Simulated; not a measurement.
**Molecular dynamics, with input and output: TiClF₃ (part 1 of 3)**

System: TiClF₃.
Method: RKS PBE/def2-SVP.

It belongs to a series of runs on one base structure; here: dynamics from the start.

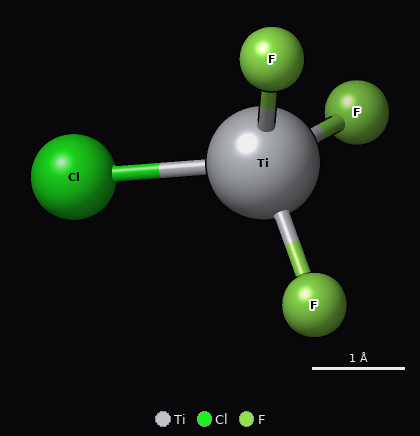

The starting structure (ball-and-stick view, seen at a tilt). Sticks mark near contacts.

Input file
```yaml
crystal:
  periodic: [false, false, false]
  atoms:
    - { symbol: Ti, position_ang: [0.00043, 0.0, 0.025098] }
    - { symbol: Cl, position_ang: [9.5e-05, 0.0, 2.217066] }
    - { symbol: F, position_ang: [1.636974, 0.0, -0.566615] }
    - { symbol: F, position_ang: [-0.8178, 1.417197, -0.566875] }
    - { symbol: F, position_ang: [-0.8178, -1.417197, -0.566875] }
basis:
  gaussian: { orbitals: def2-SVP }
hamiltonian:
  xc: pbe
md:
  timestep: 2.0
  n_steps: 150
  ensemble: nvt_langevin
  temperature: 200.0
  initial_velocities: maxwell_boltzmann
  seed: 79658
  friction: 0.05
```

Hardware: 1 thread of Arm Neoverse V2, 24 GiB of memory available, shared host.

Command:
```bash
dft run input.yaml --threads 1 --pin off --max-ram 2048MiB --backend cpu --events-out ev --progress --plain --runs-dir out
```

The program's output
```
Engine: dft, aarch64-unknown-linux-gnu
Functional definition: PBE
  parameter kappa = 0.804
  parameter beta = 0.06672455060314922
  exchange = pbe_x(kappa = kappa, mu = beta*pi^2/3)
  correlation = pbe_c(beta = beta)
1019 factors; their error is unknown
mean field evaluation 1: about -43759.3700 eV, gradient 5.9e1 eV
mean field evaluation 2: about -43511.4966 eV, gradient 4.1e2 eV
mean field evaluation 4: about -43762.7932 eV, gradient 3.0e1 eV
mean field evaluation 8: about -43764.8904 eV, gradient 2.1e-1 eV
mean field evaluation 16: about -43764.8475 eV, gradient 3.4e-4 eV
mean field -43764.84750551 eV, -1608.3284809485 hartree, gradient 7.9e-6 eV, S^2 0.000000; 0 other end points of the search recorded, 0 dependent functions left out
the calculation of the forces begins
reference -43764.84760593 eV, -1608.3284846389 hartree; 33, 33 occupied and 58, 58 virtual orbitals, 1019 factors
md step     0: t =     0.00 fs  T =   160.0 K  F+E_penalty+E_count = -43764.84750551 eV  E_kin = 0.103408 eV  (30 SCF iters)
these checks for a lower state are left out or cut short: starts, cluster_reference, orbital_swaps, neighbouring_geometries, increment
1019 factors; their error is unknown
mean field -43764.84485633 eV, -1608.3283835928 hartree, gradient 7.3e-5 eV, S^2 0.000000; 0 other end points of the search recorded, 0 dependent functions left out
the calculation of the forces begins
reference -43764.84495691 eV, -1608.3283872892 hartree; 33, 33 occupied and 58, 58 virtual orbitals, 1019 factors
md step     1: t =     2.00 fs  T =   159.6 K  F+E_penalty+E_count = -43764.84485633 eV  E_kin = 0.103167 eV  (28 SCF iters)
[... from here on the SCF iterations and repeated set-up lines of each step are left out, up to the last step ...]
md step     2: t =     4.00 fs  T =   227.3 K  F+E_penalty+E_count = -43764.83923175 eV  E_kin = 0.146916 eV  (28 SCF iters)
md step     3: t =     6.00 fs  T =   273.5 K  F+E_penalty+E_count = -43764.83010314 eV  E_kin = 0.176783 eV  (28 SCF iters)
md step     4: t =     8.00 fs  T =   270.7 K  F+E_penalty+E_count = -43764.82051670 eV  E_kin = 0.174962 eV  (28 SCF iters)
md step     5: t =    10.00 fs  T =   282.1 K  F+E_penalty+E_count = -43764.81490300 eV  E_kin = 0.182354 eV  (28 SCF iters)
md step     6: t =    12.00 fs  T =   274.2 K  F+E_penalty+E_count = -43764.81149110 eV  E_kin = 0.177223 eV  (28 SCF iters)
md step     7: t =    14.00 fs  T =   183.3 K  F+E_penalty+E_count = -43764.81061408 eV  E_kin = 0.118438 eV  (28 SCF iters)
md step     8: t =    16.00 fs  T =   156.6 K  F+E_penalty+E_count = -43764.81186829 eV  E_kin = 0.101195 eV  (28 SCF iters)
md step     9: t =    18.00 fs  T =   165.3 K  F+E_penalty+E_count = -43764.81762494 eV  E_kin = 0.106801 eV  (28 SCF iters)
md step    10: t =    20.00 fs  T =   144.5 K  F+E_penalty+E_count = -43764.82253148 eV  E_kin = 0.093375 eV  (28 SCF iters)
md step    11: t =    22.00 fs  T =   114.0 K  F+E_penalty+E_count = -43764.82178898 eV  E_kin = 0.073702 eV  (28 SCF iters)
md step    12: t =    24.00 fs  T =   164.1 K  F+E_penalty+E_count = -43764.81916540 eV  E_kin = 0.106031 eV  (29 SCF iters)
md step    13: t =    26.00 fs  T =   149.4 K  F+E_penalty+E_count = -43764.81561315 eV  E_kin = 0.096556 eV  (29 SCF iters)
md step    14: t =    28.00 fs  T =   106.2 K  F+E_penalty+E_count = -43764.81312232 eV  E_kin = 0.068654 eV  (29 SCF iters)
md step    15: t =    30.00 fs  T =   124.7 K  F+E_penalty+E_count = -43764.81366637 eV  E_kin = 0.080573 eV  (28 SCF iters)
md step    16: t =    32.00 fs  T =   150.0 K  F+E_penalty+E_count = -43764.81630269 eV  E_kin = 0.096925 eV  (29 SCF iters)
md step    17: t =    34.00 fs  T =   138.5 K  F+E_penalty+E_count = -43764.82051975 eV  E_kin = 0.089501 eV  (29 SCF iters)
md step    18: t =    36.00 fs  T =   142.4 K  F+E_penalty+E_count = -43764.82340040 eV  E_kin = 0.092043 eV  (29 SCF iters)
md step    19: t =    38.00 fs  T =   159.5 K  F+E_penalty+E_count = -43764.82520461 eV  E_kin = 0.103109 eV  (29 SCF iters)
md step    20: t =    40.00 fs  T =   170.7 K  F+E_penalty+E_count = -43764.82431160 eV  E_kin = 0.110336 eV  (29 SCF iters)
md step    21: t =    42.00 fs  T =   168.7 K  F+E_penalty+E_count = -43764.82184198 eV  E_kin = 0.109005 eV  (30 SCF iters)
md step    22: t =    44.00 fs  T =   213.8 K  F+E_penalty+E_count = -43764.81921591 eV  E_kin = 0.138174 eV  (28 SCF iters)
md step    23: t =    46.00 fs  T =   180.9 K  F+E_penalty+E_count = -43764.81432079 eV  E_kin = 0.116904 eV  (28 SCF iters)
md step    24: t =    48.00 fs  T =   236.9 K  F+E_penalty+E_count = -43764.80825266 eV  E_kin = 0.153113 eV  (29 SCF iters)
md step    25: t =    50.00 fs  T =   270.6 K  F+E_penalty+E_count = -43764.80357515 eV  E_kin = 0.174863 eV  (28 SCF iters)
md step    26: t =    52.00 fs  T =   316.8 K  F+E_penalty+E_count = -43764.80282162 eV  E_kin = 0.204722 eV  (28 SCF iters)
md step    27: t =    54.00 fs  T =   264.0 K  F+E_penalty+E_count = -43764.80872531 eV  E_kin = 0.170607 eV  (28 SCF iters)
md step    28: t =    56.00 fs  T =   292.7 K  F+E_penalty+E_count = -43764.81782185 eV  E_kin = 0.189178 eV  (27 SCF iters)
md step    29: t =    58.00 fs  T =   310.0 K  F+E_penalty+E_count = -43764.81665233 eV  E_kin = 0.200322 eV  (28 SCF iters)
md step    30: t =    60.00 fs  T =   246.2 K  F+E_penalty+E_count = -43764.80804483 eV  E_kin = 0.159133 eV  (28 SCF iters)
md step    31: t =    62.00 fs  T =   186.9 K  F+E_penalty+E_count = -43764.79662114 eV  E_kin = 0.120807 eV  (28 SCF iters)
md step    32: t =    64.00 fs  T =   147.1 K  F+E_penalty+E_count = -43764.78830667 eV  E_kin = 0.095066 eV  (28 SCF iters)
md step    33: t =    66.00 fs  T =   128.6 K  F+E_penalty+E_count = -43764.78953965 eV  E_kin = 0.083121 eV  (28 SCF iters)
md step    34: t =    68.00 fs  T =   183.8 K  F+E_penalty+E_count = -43764.79521037 eV  E_kin = 0.118770 eV  (29 SCF iters)
md step    35: t =    70.00 fs  T =   183.8 K  F+E_penalty+E_count = -43764.79598540 eV  E_kin = 0.118822 eV  (28 SCF iters)
md step    36: t =    72.00 fs  T =   203.3 K  F+E_penalty+E_count = -43764.79184562 eV  E_kin = 0.131417 eV  (28 SCF iters)
md step    37: t =    74.00 fs  T =   208.8 K  F+E_penalty+E_count = -43764.78588646 eV  E_kin = 0.134916 eV  (28 SCF iters)
md step    38: t =    76.00 fs  T =   118.9 K  F+E_penalty+E_count = -43764.78446649 eV  E_kin = 0.076853 eV  (28 SCF iters)
md step    39: t =    78.00 fs  T =    82.5 K  F+E_penalty+E_count = -43764.78942437 eV  E_kin = 0.053322 eV  (29 SCF iters)
md step    40: t =    80.00 fs  T =    84.9 K  F+E_penalty+E_count = -43764.79690740 eV  E_kin = 0.054865 eV  (28 SCF iters)
md step    41: t =    82.00 fs  T =    86.6 K  F+E_penalty+E_count = -43764.80685160 eV  E_kin = 0.055980 eV  (29 SCF iters)
md step    42: t =    84.00 fs  T =   115.6 K  F+E_penalty+E_count = -43764.81456350 eV  E_kin = 0.074686 eV  (29 SCF iters)
md step    43: t =    86.00 fs  T =   120.1 K  F+E_penalty+E_count = -43764.81904127 eV  E_kin = 0.077614 eV  (30 SCF iters)
md step    44: t =    88.00 fs  T =   121.4 K  F+E_penalty+E_count = -43764.82308427 eV  E_kin = 0.078440 eV  (29 SCF iters)
md step    45: t =    90.00 fs  T =   183.5 K  F+E_penalty+E_count = -43764.82370870 eV  E_kin = 0.118593 eV  (28 SCF iters)
md step    46: t =    92.00 fs  T =   207.4 K  F+E_penalty+E_count = -43764.81798255 eV  E_kin = 0.134044 eV  (28 SCF iters)
md step    47: t =    94.00 fs  T =   232.0 K  F+E_penalty+E_count = -43764.80773833 eV  E_kin = 0.149957 eV  (28 SCF iters)
md step    48: t =    96.00 fs  T =   280.4 K  F+E_penalty+E_count = -43764.79515073 eV  E_kin = 0.181212 eV  (28 SCF iters)
md step    49: t =    98.00 fs  T =   316.7 K  F+E_penalty+E_count = -43764.78406272 eV  E_kin = 0.204715 eV  (28 SCF iters)
md step    50: t =   100.00 fs  T =   275.9 K  F+E_penalty+E_count = -43764.78010208 eV  E_kin = 0.178344 eV  (27 SCF iters)
md step    51: t =   102.00 fs  T =   261.3 K  F+E_penalty+E_count = -43764.77840643 eV  E_kin = 0.168899 eV  (28 SCF iters)
md step    52: t =   104.00 fs  T =   278.5 K  F+E_penalty+E_count = -43764.78150412 eV  E_kin = 0.180011 eV  (28 SCF iters)
md step    53: t =   106.00 fs  T =   299.8 K  F+E_penalty+E_count = -43764.79496669 eV  E_kin = 0.193762 eV  (28 SCF iters)
md step    54: t =   108.00 fs  T =   350.2 K  F+E_penalty+E_count = -43764.80579797 eV  E_kin = 0.226317 eV  (28 SCF iters)
md step    55: t =   110.00 fs  T =   348.2 K  F+E_penalty+E_count = -43764.80290460 eV  E_kin = 0.225041 eV  (27 SCF iters)
md step    56: t =   112.00 fs  T =   270.8 K  F+E_penalty+E_count = -43764.78929103 eV  E_kin = 0.174998 eV  (27 SCF iters)
md step    57: t =   114.00 fs  T =   218.0 K  F+E_penalty+E_count = -43764.77473621 eV  E_kin = 0.140899 eV  (28 SCF iters)
md step    58: t =   116.00 fs  T =   191.4 K  F+E_penalty+E_count = -43764.76738304 eV  E_kin = 0.123674 eV  (28 SCF iters)
md step    59: t =   118.00 fs  T =   190.7 K  F+E_penalty+E_count = -43764.76904942 eV  E_kin = 0.123259 eV  (27 SCF iters)
md step    60: t =   120.00 fs  T =   235.6 K  F+E_penalty+E_count = -43764.77813618 eV  E_kin = 0.152236 eV  (28 SCF iters)
md step    61: t =   122.00 fs  T =   253.8 K  F+E_penalty+E_count = -43764.78884737 eV  E_kin = 0.164000 eV  (28 SCF iters)
md step    62: t =   124.00 fs  T =   269.9 K  F+E_penalty+E_count = -43764.79068418 eV  E_kin = 0.174465 eV  (28 SCF iters)
md step    63: t =   126.00 fs  T =   224.0 K  F+E_penalty+E_count = -43764.77862735 eV  E_kin = 0.144740 eV  (28 SCF iters)
md step    64: t =   128.00 fs  T =   126.4 K  F+E_penalty+E_count = -43764.76196777 eV  E_kin = 0.081714 eV  (28 SCF iters)
md step    65: t =   130.00 fs  T =   122.0 K  F+E_penalty+E_count = -43764.75058896 eV  E_kin = 0.078873 eV  (30 SCF iters)
md step    66: t =   132.00 fs  T =   133.9 K  F+E_penalty+E_count = -43764.75266735 eV  E_kin = 0.086518 eV  (29 SCF iters)
md step    67: t =   134.00 fs  T =   143.0 K  F+E_penalty+E_count = -43764.76727896 eV  E_kin = 0.092426 eV  (28 SCF iters)
md step    68: t =   136.00 fs  T =   248.9 K  F+E_penalty+E_count = -43764.78458354 eV  E_kin = 0.160886 eV  (27 SCF iters)
md step    69: t =   138.00 fs  T =   278.7 K  F+E_penalty+E_count = -43764.79249715 eV  E_kin = 0.180129 eV  (28 SCF iters)
md step    70: t =   140.00 fs  T =   245.0 K  F+E_penalty+E_count = -43764.78461352 eV  E_kin = 0.158317 eV  (28 SCF iters)
md step    71: t =   142.00 fs  T =   168.3 K  F+E_penalty+E_count = -43764.76660276 eV  E_kin = 0.108759 eV  (28 SCF iters)
md step    72: t =   144.00 fs  T =   237.7 K  F+E_penalty+E_count = -43764.74158952 eV  E_kin = 0.153607 eV  (28 SCF iters)
md step    73: t =   146.00 fs  T =   177.1 K  F+E_penalty+E_count = -43764.71323613 eV  E_kin = 0.114448 eV  (28 SCF iters)
md step    74: t =   148.00 fs  T =   192.4 K  F+E_penalty+E_count = -43764.69160840 eV  E_kin = 0.124362 eV  (28 SCF iters)
md step    75: t =   150.00 fs  T =   310.1 K  F+E_penalty+E_count = -43764.68433594 eV  E_kin = 0.200414 eV  (28 SCF iters)
md step    76: t =   152.00 fs  T =   317.5 K  F+E_penalty+E_count = -43764.69789242 eV  E_kin = 0.205199 eV  (29 SCF iters)
md step    77: t =   154.00 fs  T =   388.9 K  F+E_penalty+E_count = -43764.72613648 eV  E_kin = 0.251334 eV  (28 SCF iters)
md step    78: t =   156.00 fs  T =   319.7 K  F+E_penalty+E_count = -43764.75109983 eV  E_kin = 0.206644 eV  (28 SCF iters)
md step    79: t =   158.00 fs  T =   260.8 K  F+E_penalty+E_count = -43764.76551729 eV  E_kin = 0.168554 eV  (28 SCF iters)
md step    80: t =   160.00 fs  T =   238.9 K  F+E_penalty+E_count = -43764.76833250 eV  E_kin = 0.154426 eV  (27 SCF iters)
md step    81: t =   162.00 fs  T =   168.5 K  F+E_penalty+E_count = -43764.76086032 eV  E_kin = 0.108878 eV  (28 SCF iters)
md step    82: t =   164.00 fs  T =   151.8 K  F+E_penalty+E_count = -43764.74919131 eV  E_kin = 0.098121 eV  (28 SCF iters)
md step    83: t =   166.00 fs  T =   185.6 K  F+E_penalty+E_count = -43764.74321499 eV  E_kin = 0.119964 eV  (28 SCF iters)
md step    84: t =   168.00 fs  T =   124.6 K  F+E_penalty+E_count = -43764.73961067 eV  E_kin = 0.080510 eV  (28 SCF iters)
md step    85: t =   170.00 fs  T =   138.9 K  F+E_penalty+E_count = -43764.73495481 eV  E_kin = 0.089748 eV  (28 SCF iters)
md step    86: t =   172.00 fs  T =   112.3 K  F+E_penalty+E_count = -43764.73673277 eV  E_kin = 0.072604 eV  (29 SCF iters)
md step    87: t =   174.00 fs  T =   118.5 K  F+E_penalty+E_count = -43764.74341989 eV  E_kin = 0.076587 eV  (30 SCF iters)
md step    88: t =   176.00 fs  T =   130.8 K  F+E_penalty+E_count = -43764.75233523 eV  E_kin = 0.084536 eV  (29 SCF iters)
md step    89: t =   178.00 fs  T =   198.8 K  F+E_penalty+E_count = -43764.76363310 eV  E_kin = 0.128454 eV  (29 SCF iters)
md step    90: t =   180.00 fs  T =   220.4 K  F+E_penalty+E_count = -43764.77336706 eV  E_kin = 0.142456 eV  (28 SCF iters)
md step    91: t =   182.00 fs  T =   204.7 K  F+E_penalty+E_count = -43764.78052771 eV  E_kin = 0.132300 eV  (28 SCF iters)
md step    92: t =   184.00 fs  T =   288.0 K  F+E_penalty+E_count = -43764.78641024 eV  E_kin = 0.186166 eV  (28 SCF iters)
md step    93: t =   186.00 fs  T =   330.4 K  F+E_penalty+E_count = -43764.78741531 eV  E_kin = 0.213520 eV  (28 SCF iters)
md step    94: t =   188.00 fs  T =   271.0 K  F+E_penalty+E_count = -43764.78275910 eV  E_kin = 0.175136 eV  (28 SCF iters)
md step    95: t =   190.00 fs  T =   243.1 K  F+E_penalty+E_count = -43764.77604490 eV  E_kin = 0.157110 eV  (28 SCF iters)
md step    96: t =   192.00 fs  T =   232.9 K  F+E_penalty+E_count = -43764.77397649 eV  E_kin = 0.150499 eV  (28 SCF iters)
md step    97: t =   194.00 fs  T =   169.9 K  F+E_penalty+E_count = -43764.77466152 eV  E_kin = 0.109827 eV  (27 SCF iters)
md step    98: t =   196.00 fs  T =   175.0 K  F+E_penalty+E_count = -43764.77508661 eV  E_kin = 0.113098 eV  (29 SCF iters)
md step    99: t =   198.00 fs  T =   209.3 K  F+E_penalty+E_count = -43764.77586630 eV  E_kin = 0.135247 eV  (28 SCF iters)
md step   100: t =   200.00 fs  T =   279.3 K  F+E_penalty+E_count = -43764.77711919 eV  E_kin = 0.180520 eV  (28 SCF iters)
md step   101: t =   202.00 fs  T =   275.0 K  F+E_penalty+E_count = -43764.78047311 eV  E_kin = 0.177732 eV  (28 SCF iters)
md step   102: t =   204.00 fs  T =   263.7 K  F+E_penalty+E_count = -43764.78644254 eV  E_kin = 0.170444 eV  (28 SCF iters)
md step   103: t =   206.00 fs  T =   236.2 K  F+E_penalty+E_count = -43764.79085159 eV  E_kin = 0.152685 eV  (28 SCF iters)
md step   104: t =   208.00 fs  T =   192.2 K  F+E_penalty+E_count = -43764.79312799 eV  E_kin = 0.124216 eV  (28 SCF iters)
md step   105: t =   210.00 fs  T =   140.2 K  F+E_penalty+E_count = -43764.79480605 eV  E_kin = 0.090592 eV  (28 SCF iters)
md step   106: t =   212.00 fs  T =   121.7 K  F+E_penalty+E_count = -43764.79575217 eV  E_kin = 0.078664 eV  (28 SCF iters)
md step   107: t =   214.00 fs  T =   125.5 K  F+E_penalty+E_count = -43764.79522652 eV  E_kin = 0.081106 eV  (28 SCF iters)
md step   108: t =   216.00 fs  T =    64.9 K  F+E_penalty+E_count = -43764.79631431 eV  E_kin = 0.041960 eV  (28 SCF iters)
md step   109: t =   218.00 fs  T =    99.0 K  F+E_penalty+E_count = -43764.79951749 eV  E_kin = 0.063994 eV  (30 SCF iters)
md step   110: t =   220.00 fs  T =   146.6 K  F+E_penalty+E_count = -43764.80224968 eV  E_kin = 0.094770 eV  (29 SCF iters)
md step   111: t =   222.00 fs  T =   155.4 K  F+E_penalty+E_count = -43764.80351728 eV  E_kin = 0.100403 eV  (29 SCF iters)
md step   112: t =   224.00 fs  T =   145.3 K  F+E_penalty+E_count = -43764.80635579 eV  E_kin = 0.093932 eV  (29 SCF iters)
md step   113: t =   226.00 fs  T =    97.8 K  F+E_penalty+E_count = -43764.81100816 eV  E_kin = 0.063235 eV  (28 SCF iters)
md step   114: t =   228.00 fs  T =   135.6 K  F+E_penalty+E_count = -43764.81558907 eV  E_kin = 0.087649 eV  (28 SCF iters)
md step   115: t =   230.00 fs  T =   124.0 K  F+E_penalty+E_count = -43764.81814487 eV  E_kin = 0.080116 eV  (28 SCF iters)
md step   116: t =   232.00 fs  T =    99.7 K  F+E_penalty+E_count = -43764.82086979 eV  E_kin = 0.064455 eV  (28 SCF iters)
md step   117: t =   234.00 fs  T =   172.1 K  F+E_penalty+E_count = -43764.82427888 eV  E_kin = 0.111228 eV  (28 SCF iters)
md step   118: t =   236.00 fs  T =   239.5 K  F+E_penalty+E_count = -43764.82417889 eV  E_kin = 0.154813 eV  (28 SCF iters)
md step   119: t =   238.00 fs  T =   231.4 K  F+E_penalty+E_count = -43764.81750268 eV  E_kin = 0.149546 eV  (28 SCF iters)
md step   120: t =   240.00 fs  T =   208.7 K  F+E_penalty+E_count = -43764.80582372 eV  E_kin = 0.134852 eV  (28 SCF iters)
md step   121: t =   242.00 fs  T =   114.6 K  F+E_penalty+E_count = -43764.79216780 eV  E_kin = 0.074057 eV  (28 SCF iters)
md step   122: t =   244.00 fs  T =   129.9 K  F+E_penalty+E_count = -43764.78239437 eV  E_kin = 0.083927 eV  (29 SCF iters)
md step   123: t =   246.00 fs  T =   132.9 K  F+E_penalty+E_count = -43764.77882364 eV  E_kin = 0.085914 eV  (29 SCF iters)
md step   124: t =   248.00 fs  T =   123.6 K  F+E_penalty+E_count = -43764.78409594 eV  E_kin = 0.079891 eV  (29 SCF iters)
md step   125: t =   250.00 fs  T =   139.4 K  F+E_penalty+E_count = -43764.79607574 eV  E_kin = 0.090077 eV  (29 SCF iters)
md step   126: t =   252.00 fs  T =   162.2 K  F+E_penalty+E_count = -43764.80406679 eV  E_kin = 0.104823 eV  (29 SCF iters)
md step   127: t =   254.00 fs  T =   169.0 K  F+E_penalty+E_count = -43764.80695720 eV  E_kin = 0.109231 eV  (28 SCF iters)
md step   128: t =   256.00 fs  T =   166.8 K  F+E_penalty+E_count = -43764.80806230 eV  E_kin = 0.107808 eV  (29 SCF iters)
md step   129: t =   258.00 fs  T =   118.1 K  F+E_penalty+E_count = -43764.80925503 eV  E_kin = 0.076321 eV  (29 SCF iters)
md step   130: t =   260.00 fs  T =   185.0 K  F+E_penalty+E_count = -43764.81179310 eV  E_kin = 0.119563 eV  (28 SCF iters)
md step   131: t =   262.00 fs  T =   206.8 K  F+E_penalty+E_count = -43764.80867835 eV  E_kin = 0.133645 eV  (29 SCF iters)
md step   132: t =   264.00 fs  T =   189.7 K  F+E_penalty+E_count = -43764.80026759 eV  E_kin = 0.122601 eV  (29 SCF iters)
md step   133: t =   266.00 fs  T =   176.6 K  F+E_penalty+E_count = -43764.79058831 eV  E_kin = 0.114125 eV  (29 SCF iters)
md step   134: t =   268.00 fs  T =   134.2 K  F+E_penalty+E_count = -43764.77857919 eV  E_kin = 0.086743 eV  (29 SCF iters)
md step   135: t =   270.00 fs  T =   153.9 K  F+E_penalty+E_count = -43764.77002160 eV  E_kin = 0.099437 eV  (28 SCF iters)
md step   136: t =   272.00 fs  T =   177.8 K  F+E_penalty+E_count = -43764.76896010 eV  E_kin = 0.114928 eV  (28 SCF iters)
md step   137: t =   274.00 fs  T =   159.3 K  F+E_penalty+E_count = -43764.77011936 eV  E_kin = 0.102947 eV  (28 SCF iters)
md step   138: t =   276.00 fs  T =   193.4 K  F+E_penalty+E_count = -43764.77401838 eV  E_kin = 0.124970 eV  (27 SCF iters)
md step   139: t =   278.00 fs  T =   135.7 K  F+E_penalty+E_count = -43764.77994161 eV  E_kin = 0.087725 eV  (28 SCF iters)
md step   140: t =   280.00 fs  T =   180.4 K  F+E_penalty+E_count = -43764.78562415 eV  E_kin = 0.116590 eV  (28 SCF iters)
md step   141: t =   282.00 fs  T =   190.2 K  F+E_penalty+E_count = -43764.79096049 eV  E_kin = 0.122948 eV  (27 SCF iters)
md step   142: t =   284.00 fs  T =   186.5 K  F+E_penalty+E_count = -43764.78857156 eV  E_kin = 0.120539 eV  (28 SCF iters)
md step   143: t =   286.00 fs  T =    89.3 K  F+E_penalty+E_count = -43764.77888492 eV  E_kin = 0.057730 eV  (28 SCF iters)
md step   144: t =   288.00 fs  T =    85.4 K  F+E_penalty+E_count = -43764.77195944 eV  E_kin = 0.055221 eV  (29 SCF iters)
md step   145: t =   290.00 fs  T =    87.8 K  F+E_penalty+E_count = -43764.77188563 eV  E_kin = 0.056764 eV  (28 SCF iters)
md step   146: t =   292.00 fs  T =   166.9 K  F+E_penalty+E_count = -43764.77613380 eV  E_kin = 0.107891 eV  (28 SCF iters)
md step   147: t =   294.00 fs  T =   151.4 K  F+E_penalty+E_count = -43764.78145788 eV  E_kin = 0.097862 eV  (28 SCF iters)
md step   148: t =   296.00 fs  T =    96.8 K  F+E_penalty+E_count = -43764.78539791 eV  E_kin = 0.062556 eV  (28 SCF iters)
md step   149: t =   298.00 fs  T =    55.2 K  F+E_penalty+E_count = -43764.78722483 eV  E_kin = 0.035680 eV  (29 SCF iters)
these checks for a lower state are left out or cut short: starts, cluster_reference, orbital_swaps, neighbouring_geometries, increment
1019 factors; their error is unknown
mean field -43764.78788006 eV, -1608.3262897534 hartree, gradient 7.4e-5 eV, S^2 0.000000; 0 other end points of the search recorded, 0 dependent functions left out
the calculation of the forces begins
reference -43764.78798029 eV, -1608.3262934370 hartree; 33, 33 occupied and 58, 58 virtual orbitals, 1019 factors
1019 factors; their error is unknown
mean field evaluation 896: about -43762.2555 eV, gradient 4.2e1 eV
mean field -43764.78788006 eV, -1608.3262897534 hartree, gradient 7.4e-5 eV, S^2 0.000000; 1 other end points of the search recorded, 0 dependent functions left out
the calculation of the forces begins
reference -43764.78798029 eV, -1608.3262934370 hartree; 33, 33 occupied and 58, 58 virtual orbitals, 1019 factors
md step   150: t =   300.00 fs  T =   107.7 K  F+E_penalty+E_count = -43764.78788006 eV  E_kin = 0.069635 eV  (30 SCF iters)
```

Time and hardware: the PBE/def2-SVP dynamics run behind this (5 atoms in its input) took 7.5 min on one thread of Arm Neoverse V2. The machine was shared, and the program was a development build.
